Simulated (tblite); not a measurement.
C₃H₈ClOSi: geometry relaxation (part 1 of 3)

C₃H₈ClOSi, multiplicity 2, computed with GFN2-xTB geometry optimisation, gas phase (tblite 0.8.0).

It belongs to a series of runs on one base structure; here: H removed from sp3 C.

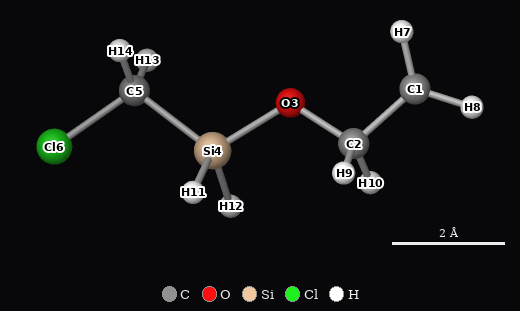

Fig. 1: The input geometry (ball-and-stick view, seen at a tilt; atoms are numbered from 1 in the order of the input).

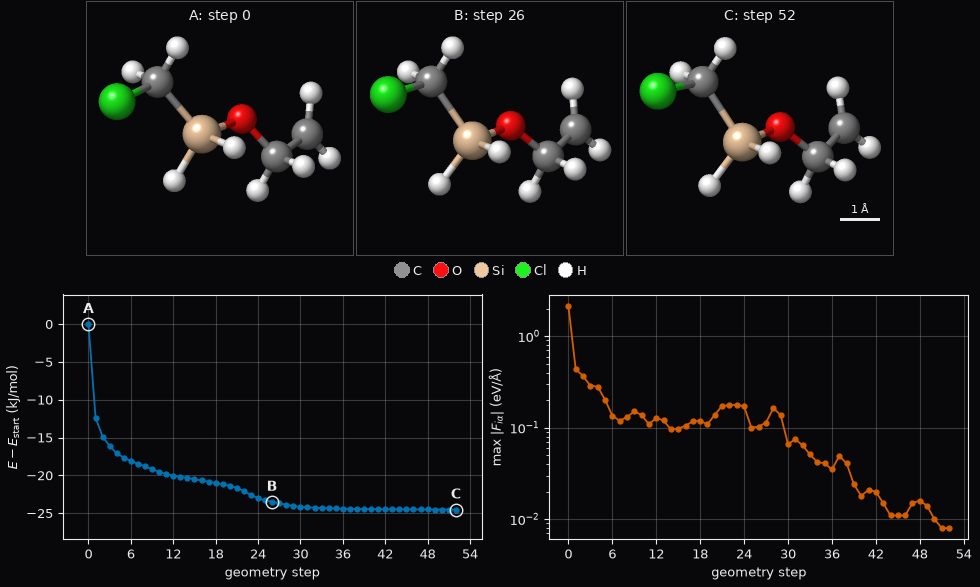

Fig. 2: Frames of the relaxation (ball-and-stick view, seen at an oblique angle) above the curves, on which the letters mark them (steps are counted from 0).

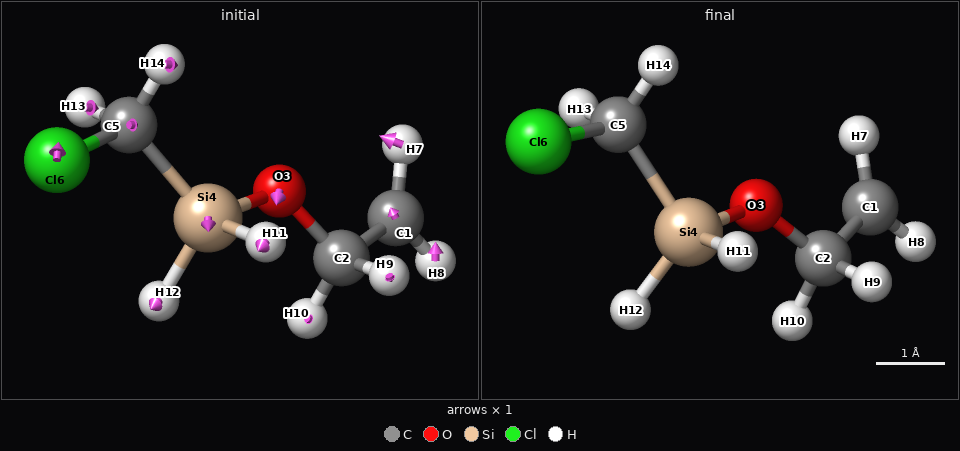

Fig. 3: Before (left) and after (right) the relaxation, at one scale (ball-and-stick view, seen at an oblique angle). The pink arrows give the displacements, at true length. H7 moves most after the best rigid fit: 0.37 Å. Largest moves by element: H 0.37 Å, Cl 0.32 Å, O 0.27 Å, Si 0.25 Å, C 0.19 Å. Among the contacts that change: O3–Si4 1.679 → 1.615 Å, Si4–C5 1.848 → 1.901 Å, Si4–H11 1.495 → 1.464 Å, C1–C2 1.495 → 1.467 Å. Among the angles that change: O3–Si4–C5 113.2° → 101.6°, C2–O3–Si4 117.7° → 128.7°, O3–Si4–H11 106.6° → 112.2°. The energy falls by 24.5 kJ/mol in 52 geometry steps. The largest force component goes from 2.2 to 0.008 eV/Å. (Atoms are counted from 1 in the order of the input.)

The input that produced these results follows, with the program's output.

The input
```
{"job": {"kind": "relax", "xc": "GFN2-xTB", "basis": "xTB"}, "charge": 0, "multiplicity": 2}
C      2.647400     0.619300     0.751300
C      1.663600    -0.076400    -0.133300
O      0.378000     0.259000     0.332500
Si    -0.939600    -0.373700    -0.493200
C     -2.563300     0.167400     0.203200
Cl    -3.894200    -0.570200    -0.735000
H      2.361600     0.908100     1.756500
H      3.679400     0.720400     0.450900
H      1.840200    -1.165200    -0.046500
H      1.814300     0.243800    -1.155500
H     -0.812900    -1.861500    -0.423900
H     -0.806300     0.002300    -1.910800
H     -2.686700     1.255600     0.143700
H     -2.682100    -0.129200     1.237900
```

The first line tells a small driver script what to run in tblite; the rest is the geometry in Å.

Run as:
```bash
OMP_NUM_THREADS=1 python <driver script> task.json out
```

What the program printed
```
step      E/eV     max force
  0    -565.76895    2.274
  1    -565.89712    0.652
  2    -565.92296    0.415
  3    -565.93602    0.296
  4    -565.94588    0.290
  5    -565.95179    0.219
  6    -565.95637    0.172
  7    -565.96021    0.139
  8    -565.96384    0.162
  9    -565.96755    0.181
 10    -565.97127    0.159
 11    -565.97438    0.116
 12    -565.97657    0.135
 13    -565.97814    0.125
 14    -565.97965    0.104
 15    -565.98135    0.117
 16    -565.98317    0.143
 17    -565.98495    0.132
 18    -565.98662    0.129
 19    -565.98837    0.137
 20    -565.99047    0.170
 21    -565.99339    0.188
 22    -565.99758    0.185
 23    -566.00282    0.189
 24    -566.00751    0.176
 25    -566.01050    0.161
 26    -566.01242    0.146
 27    -566.01442    0.123
 28    -566.01654    0.167
 29    -566.01819    0.137
 30    -566.01920    0.080
 31    -566.01985    0.096
 32    -566.02042    0.077
 33    -566.02090    0.051
 34    -566.02124    0.043
 35    -566.02148    0.042
 36    -566.02172    0.045
 37    -566.02199    0.050
 38    -566.02223    0.041
 39    -566.02239    0.028
 40    -566.02249    0.029
 41    -566.02258    0.023
 42    -566.02265    0.020
 43    -566.02271    0.019
 44    -566.02275    0.014
 45    -566.02278    0.015
 46    -566.02282    0.017
 47    -566.02285    0.020
 48    -566.02289    0.019
 49    -566.02293    0.016
 50    -566.02296    0.013
 51    -566.02298    0.010
 52    -566.02299    0.009
```

Trajectory as extended XYZ (Å, eV, eV/Å), 53 frames, from step=0 to step=52
```
14
Properties=species:S:1:pos:R:3:forces:R:3 step=0 energy=-565.76895
C     2.6474    0.6193    0.7513    0.0500  -0.1270   0.0200
C     1.6636   -0.0764   -0.1333    0.6480   0.7240   1.6160
O     0.3780    0.2590    0.3325   -1.3090  -0.7470  -0.9970
Si   -0.9396   -0.3737   -0.4932    2.1610  -0.6560  -0.2690
C    -2.5633    0.1674    0.2032   -0.6730   0.7800   0.3950
Cl   -3.8942   -0.5702   -0.7350    0.2710   0.1020   0.1530
H     2.3616    0.9081    1.7565    0.0380  -0.1270  -0.4740
H     3.6794    0.7204    0.4509   -0.2850  -0.0350   0.0200
H     1.8402   -1.1652   -0.0465   -0.2350   0.0540  -0.2630
H     1.8143    0.2438   -1.1555   -0.0720  -0.0950  -0.4530
H    -0.8129   -1.8615   -0.4239   -0.1560   0.3990   0.0180
H    -0.8063    0.0023   -1.9108   -0.1310   0.0510   0.1050
H    -2.6867    1.2556    0.1437   -0.1250  -0.2770   0.0240
H    -2.6821   -0.1292    1.2379   -0.1820  -0.0460   0.1030
14
Properties=species:S:1:pos:R:3:forces:R:3 step=1 energy=-565.89712
C     2.6481    0.6175    0.7516    0.1340   0.0560   0.2500
C     1.6729   -0.0661   -0.1103    0.1230   0.4020   0.3990
O     0.3593    0.2483    0.3183   -0.1970  -0.3700  -0.4370
Si   -0.9087   -0.3830   -0.4971    0.4260  -0.4220  -0.2570
C    -2.5729    0.1785    0.2088    0.2600   0.0210   0.0260
Cl   -3.8903   -0.5687   -0.7328    0.2390   0.0980   0.1300
H     2.3622    0.9063    1.7498    0.0210  -0.0340  -0.2350
H     3.6753    0.7199    0.4512   -0.1570  -0.0280  -0.0280
H     1.8368   -1.1645   -0.0502   -0.2060   0.1710  -0.1740
H     1.8132    0.2424   -1.1620   -0.0830  -0.2070   0.1590
H    -0.8152   -1.8558   -0.4237   -0.1070   0.1420   0.0140
H    -0.8082    0.0030   -1.9093   -0.0910   0.0450   0.0050
H    -2.6885    1.2516    0.1440   -0.1760   0.1470   0.0110
H    -2.6847   -0.1299    1.2394   -0.1870  -0.0220   0.1380
14
Properties=species:S:1:pos:R:3:forces:R:3 step=2 energy=-565.92296
C     2.6508    0.6183    0.7564    0.0740   0.0290   0.1010
C     1.6763   -0.0573   -0.1001   -0.0260   0.1120   0.0260
O     0.3535    0.2401    0.3084    0.1590  -0.1260  -0.1220
Si   -0.8972   -0.3921   -0.5024   -0.1490  -0.2600  -0.2870
C    -2.5690    0.1801    0.2099    0.3680  -0.0260   0.0420
Cl   -3.8854   -0.5667   -0.7301    0.2170   0.0740   0.0970
H     2.3626    0.9055    1.7446   -0.0250   0.0670   0.0680
H     3.6719    0.7193    0.4507   -0.0160  -0.0090  -0.0510
H     1.8325   -1.1611   -0.0539   -0.1510   0.2220  -0.1120
H     1.8115    0.2384   -1.1597   -0.0380  -0.1520   0.2340
H    -0.8175   -1.8525   -0.4234   -0.0840  -0.0760   0.0090
H    -0.8101    0.0040   -1.9090   -0.0760   0.0400  -0.0680
H    -2.6921    1.2540    0.1443   -0.1200   0.0910   0.0160
H    -2.6885   -0.1304    1.2421   -0.1330   0.0120   0.0500
14
Properties=species:S:1:pos:R:3:forces:R:3 step=3 energy=-565.93602
C     2.6532    0.6190    0.7600    0.0030   0.0180   0.0550
C     1.6776   -0.0513   -0.0944   -0.0580  -0.0500  -0.1190
O     0.3533    0.2340    0.3015    0.0870  -0.0280  -0.0090
Si   -0.8939   -0.4011   -0.5103   -0.2320  -0.0570  -0.1640
C    -2.5611    0.1811    0.2117    0.2880   0.0130   0.0670
Cl   -3.8790   -0.5644   -0.7270    0.1940   0.0470   0.0630
H     2.3623    0.9065    1.7438   -0.0290   0.1080   0.1800
H     3.6701    0.7189    0.4495    0.0700   0.0050  -0.0580
H     1.8278   -1.1554   -0.0577   -0.0840   0.1600  -0.0580
H     1.8101    0.2338   -1.1547    0.0120  -0.0680   0.1610
H    -0.8201   -1.8525   -0.4231   -0.0720  -0.2340   0.0010
H    -0.8125    0.0052   -1.9102   -0.0690   0.0400  -0.1420
H    -2.6958    1.2562    0.1447   -0.0460   0.0120   0.0250
H    -2.6927   -0.1303    1.2441   -0.0650   0.0340  -0.0010
14
Properties=species:S:1:pos:R:3:forces:R:3 step=4 energy=-565.94588
C     2.6550    0.6199    0.7641   -0.0410   0.0080   0.0270
C     1.6781   -0.0473   -0.0912   -0.0610  -0.1040  -0.1030
O     0.3530    0.2281    0.2951   -0.0540   0.0260   0.0360
Si   -0.8940   -0.4092   -0.5194   -0.1540   0.0600  -0.0340
C    -2.5499    0.1829    0.2147    0.1170   0.0530   0.0790
Cl   -3.8698   -0.5617   -0.7233    0.1650   0.0160   0.0240
H     2.3616    0.9093    1.7464   -0.0080   0.1130   0.1810
H     3.6701    0.7186    0.4474    0.0690   0.0120  -0.0330
H     1.8224   -1.1480   -0.0620   -0.0090   0.0200  -0.0050
H     1.8094    0.2291   -1.1483    0.0620   0.0350   0.0070
H    -0.8238   -1.8574   -0.4228   -0.0700  -0.2810  -0.0150
H    -0.8158    0.0070   -1.9143   -0.0680   0.0310  -0.1830
H    -2.6995    1.2578    0.1456    0.0360  -0.0360   0.0360
H    -2.6972   -0.1296    1.2457    0.0150   0.0470  -0.0170
14
Properties=species:S:1:pos:R:3:forces:R:3 step=5 energy=-565.95179
C     2.6555    0.6206    0.7674   -0.0590   0.0030   0.0260
C     1.6774   -0.0461   -0.0901   -0.0510  -0.0660  -0.0290
O     0.3512    0.2244    0.2912   -0.1130   0.0400   0.0320
Si   -0.8958   -0.4136   -0.5259   -0.0490   0.0410   0.0120
C    -2.5410    0.1851    0.2181   -0.0180   0.0590   0.0640
Cl   -3.8608   -0.5596   -0.7205    0.1320  -0.0100  -0.0090
H     2.3611    0.9131    1.7509    0.0220   0.0890   0.1030
H     3.6709    0.7187    0.4456    0.0090   0.0120   0.0040
H     1.8187   -1.1432   -0.0649    0.0350  -0.0920   0.0270
H     1.8100    0.2268   -1.1444    0.0820   0.0960  -0.0900
H    -0.8275   -1.8653   -0.4230   -0.0740  -0.2030  -0.0340
H    -0.8193    0.0087   -1.9201   -0.0700   0.0090  -0.1570
H    -2.7012    1.2583    0.1469    0.0880  -0.0250   0.0430
H    -2.6999   -0.1283    1.2466    0.0690   0.0460   0.0070
14
Properties=species:S:1:pos:R:3:forces:R:3 step=6 energy=-565.95637
C     2.6548    0.6213    0.7707   -0.0620  -0.0040   0.0220
C     1.6759   -0.0460   -0.0897   -0.0300  -0.0120   0.0250
O     0.3480    0.2222    0.2886   -0.1060   0.0280   0.0010
Si   -0.8982   -0.4169   -0.5309    0.0340  -0.0210   0.0090
C    -2.5342    0.1877    0.2219   -0.0860   0.0340   0.0310
Cl   -3.8512   -0.5582   -0.7184    0.0880  -0.0320  -0.0380
H     2.3612    0.9177    1.7559    0.0440   0.0590   0.0130
H     3.6714    0.7189    0.4443   -0.0680   0.0080   0.0420
H     1.8165   -1.1414   -0.0666    0.0510  -0.1360   0.0430
H     1.8121    0.2268   -1.1430    0.0760   0.1160  -0.1020
H    -0.8319   -1.8748   -0.4238   -0.0790  -0.0750  -0.0530
H    -0.8234    0.0101   -1.9275   -0.0740  -0.0220  -0.0880
H    -2.7009    1.2586    0.1487    0.1140   0.0190   0.0460
H    -2.7006   -0.1264    1.2477    0.0990   0.0380   0.0490
14
Properties=species:S:1:pos:R:3:forces:R:3 step=7 energy=-565.96021
C     2.6530    0.6218    0.7738   -0.0630  -0.0120   0.0140
C     1.6738   -0.0463   -0.0893   -0.0050   0.0180   0.0390
O     0.3439    0.2211    0.2867   -0.0520  -0.0010  -0.0410
Si   -0.9003   -0.4202   -0.5352    0.0650  -0.0670  -0.0120
C    -2.5299    0.1902    0.2254   -0.0800   0.0000  -0.0030
Cl   -3.8416   -0.5577   -0.7176    0.0380  -0.0460  -0.0580
H     2.3622    0.9227    1.7605    0.0490   0.0320  -0.0550
H     3.6704    0.7192    0.4442   -0.1190   0.0040   0.0640
H     1.8156   -1.1424   -0.0671    0.0450  -0.1030   0.0440
H     1.8153    0.2289   -1.1433    0.0510   0.0990  -0.0430
H    -0.8372   -1.8841   -0.4257   -0.0800   0.0420  -0.0680
H    -0.8284    0.0108   -1.9353   -0.0760  -0.0550  -0.0060
H    -2.6984    1.2595    0.1511    0.1180   0.0600   0.0440
H    -2.6992   -0.1241    1.2497    0.1090   0.0290   0.0800
14
Properties=species:S:1:pos:R:3:forces:R:3 step=8 energy=-565.96384
C     2.6500    0.6221    0.7770   -0.0580  -0.0170   0.0020
C     1.6716   -0.0467   -0.0889    0.0140   0.0210   0.0270
O     0.3395    0.2202    0.2843    0.0180  -0.0340  -0.0810
Si   -0.9018   -0.4243   -0.5395    0.0480  -0.0760  -0.0270
C    -2.5269    0.1925    0.2287   -0.0250  -0.0270  -0.0240
Cl   -3.8317   -0.5582   -0.7180   -0.0090  -0.0490  -0.0630
H     2.3640    0.9283    1.7641    0.0310   0.0130  -0.0840
H     3.6672    0.7197    0.4453   -0.1310   0.0010   0.0680
H     1.8157   -1.1450   -0.0667    0.0270  -0.0240   0.0320
H     1.8193    0.2330   -1.1441    0.0190   0.0600   0.0430
H    -0.8439   -1.8925   -0.4288   -0.0750   0.1220  -0.0760
H    -0.8346    0.0102   -1.9428   -0.0730  -0.0830   0.0660
H    -2.6935    1.2615    0.1543    0.1090   0.0720   0.0360
H    -2.6956   -0.1213    1.2531    0.1040   0.0220   0.0810
14
Properties=species:S:1:pos:R:3:forces:R:3 step=9 energy=-565.96755
C     2.6455    0.6219    0.7801   -0.0450  -0.0150  -0.0050
C     1.6696   -0.0472   -0.0884    0.0250   0.0060   0.0030
O     0.3354    0.2187    0.2804    0.0750  -0.0620  -0.1030
Si   -0.9029   -0.4294   -0.5442    0.0000  -0.0450  -0.0260
C    -2.5242    0.1943    0.2317    0.0460  -0.0370  -0.0270
Cl   -3.8218   -0.5597   -0.7197   -0.0420  -0.0360  -0.0460
H     2.3663    0.9344    1.7666   -0.0090   0.0040  -0.0740
H     3.6617    0.7202    0.4477   -0.0980   0.0000   0.0510
H     1.8164   -1.1480   -0.0656    0.0070   0.0610   0.0120
H     1.8239    0.2384   -1.1440   -0.0090   0.0120   0.1150
H    -0.8521   -1.8990   -0.4336   -0.0630   0.1510  -0.0780
H    -0.8425    0.0080   -1.9494   -0.0660  -0.1010   0.1090
H    -2.6862    1.2648    0.1584    0.0910   0.0450   0.0230
H    -2.6897   -0.1179    1.2579    0.0890   0.0160   0.0460
14
Properties=species:S:1:pos:R:3:forces:R:3 step=10 energy=-565.97127
C     2.6400    0.6215    0.7831   -0.0210  -0.0040  -0.0010
C     1.6680   -0.0478   -0.0877    0.0240  -0.0130  -0.0200
O     0.3322    0.2161    0.2744    0.0930  -0.0720  -0.0940
Si   -0.9040   -0.4351   -0.5492   -0.0540   0.0120  -0.0070
C    -2.5209    0.1957    0.2345    0.0980  -0.0300  -0.0180
Cl   -3.8125   -0.5619   -0.7223   -0.0520  -0.0050  -0.0070
H     2.3684    0.9408    1.7679   -0.0630   0.0040  -0.0300
H     3.6544    0.7207    0.4511   -0.0310   0.0010   0.0190
H     1.8174   -1.1500   -0.0642   -0.0030   0.1120  -0.0110
H     1.8286    0.2444   -1.1420   -0.0240  -0.0290   0.1380
H    -0.8619   -1.9031   -0.4400   -0.0480   0.1250  -0.0720
H    -0.8519    0.0036   -1.9541   -0.0550  -0.1030   0.1080
H    -2.6767    1.2686    0.1629    0.0680  -0.0070   0.0050
H    -2.6818   -0.1140    1.2635    0.0670   0.0100  -0.0090
14
Properties=species:S:1:pos:R:3:forces:R:3 step=11 energy=-565.97438
C     2.6349    0.6210    0.7856    0.0080   0.0120   0.0110
C     1.6672   -0.0484   -0.0872    0.0170  -0.0220  -0.0230
O     0.3308    0.2124    0.2675    0.0640  -0.0550  -0.0520
Si   -0.9053   -0.4395   -0.5533   -0.0760   0.0610   0.0180
C    -2.5167    0.1965    0.2365    0.0990  -0.0150  -0.0060
Cl   -3.8057   -0.5639   -0.7246   -0.0370   0.0330   0.0400
H     2.3689    0.9463    1.7683   -0.1090   0.0090   0.0190
H     3.6476    0.7212    0.4543    0.0370   0.0040  -0.0090
H     1.8184   -1.1499   -0.0632    0.0030   0.0990  -0.0280
H     1.8321    0.2490   -1.1381   -0.0190  -0.0470   0.0950
H    -0.8710   -1.9040   -0.4470   -0.0340   0.0590  -0.0610
H    -0.8609   -0.0021   -1.9561   -0.0450  -0.0870   0.0630
H    -2.6673    1.2714    0.1669    0.0460  -0.0520  -0.0120
H    -2.6736   -0.1106    1.2680    0.0460   0.0000  -0.0540
14
Properties=species:S:1:pos:R:3:forces:R:3 step=12 energy=-565.97657
C     2.6316    0.6210    0.7877    0.0280   0.0250   0.0240
C     1.6672   -0.0489   -0.0867    0.0130  -0.0130  -0.0070
O     0.3308    0.2087    0.2616    0.0160  -0.0220   0.0020
Si   -0.9071   -0.4416   -0.5557   -0.0520   0.0690   0.0320
C    -2.5122    0.1969    0.2377    0.0540  -0.0010   0.0000
Cl   -3.8017   -0.5645   -0.7254   -0.0180   0.0590   0.0740
H     2.3671    0.9501    1.7686   -0.1280   0.0130   0.0420
H     3.6434    0.7217    0.4565    0.0690   0.0060  -0.0180
H     1.8191   -1.1482   -0.0631    0.0190   0.0410  -0.0320
H     1.8342    0.2513   -1.1338    0.0000  -0.0390   0.0160
H    -0.8780   -1.9031   -0.4530   -0.0270  -0.0020  -0.0490
H    -0.8681   -0.0078   -1.9561   -0.0380  -0.0620   0.0010
H    -2.6599    1.2724    0.1693    0.0310  -0.0600  -0.0240
H    -2.6671   -0.1083    1.2701    0.0330  -0.0120  -0.0620
14
Properties=species:S:1:pos:R:3:forces:R:3 step=13 energy=-565.97814
C     2.6300    0.6214    0.7897    0.0330   0.0290   0.0300
C     1.6675   -0.0493   -0.0863    0.0160   0.0060   0.0120
O     0.3310    0.2056    0.2574   -0.0170   0.0090   0.0460
Si   -0.9089   -0.4420   -0.5569   -0.0030   0.0380   0.0260
C    -2.5081    0.1971    0.2385   -0.0010   0.0070   0.0020
Cl   -3.7994   -0.5638   -0.7243   -0.0110   0.0680   0.0860
H     2.3633    0.9529    1.7694   -0.1200   0.0100   0.0340
H     3.6418    0.7220    0.4577    0.0640   0.0090  -0.0060
H     1.8200   -1.1462   -0.0637    0.0350  -0.0200  -0.0280
H     1.8356    0.2520   -1.1306    0.0160  -0.0230  -0.0490
H    -0.8834   -1.9024   -0.4581   -0.0220  -0.0340  -0.0390
H    -0.8738   -0.0130   -1.9560   -0.0330  -0.0380  -0.0460
H    -2.6542    1.2721    0.1705    0.0210  -0.0370  -0.0290
H    -2.6620   -0.1070    1.2705    0.0240  -0.0240  -0.0390
14
Properties=species:S:1:pos:R:3:forces:R:3 step=14 energy=-565.97965
C     2.6291    0.6224    0.7922    0.0250   0.0240   0.0270
C     1.6681   -0.0494   -0.0856    0.0210   0.0230   0.0230
O     0.3310    0.2029    0.2545   -0.0280   0.0300   0.0730
Si   -0.9107   -0.4420   -0.5578    0.0540  -0.0100   0.0040
C    -2.5042    0.1973    0.2393   -0.0430   0.0110   0.0020
Cl   -3.7972   -0.5617   -0.7217   -0.0210   0.0630   0.0800
H     2.3575    0.9558    1.7708   -0.0960   0.0040   0.0050
H     3.6414    0.7226    0.4587    0.0350   0.0130   0.0210
H     1.8214   -1.1448   -0.0648    0.0450  -0.0600  -0.0180
H     1.8372    0.2522   -1.1285    0.0250  -0.0070  -0.0850
H    -0.8890   -1.9024   -0.4637   -0.0180  -0.0440  -0.0290
H    -0.8799   -0.0185   -1.9570   -0.0270  -0.0180  -0.0740
H    -2.6485    1.2713    0.1711    0.0110   0.0050  -0.0280
H    -2.6568   -0.1063    1.2703    0.0170  -0.0340   0.0000
```

Run time: the GFN2-xTB geometry optimisation behind this (14 atoms in its input) took 0.9 s of wall time on one thread of AMD EPYC, with a peak memory of 0.18 GiB. The host was shared, so the time is rough.
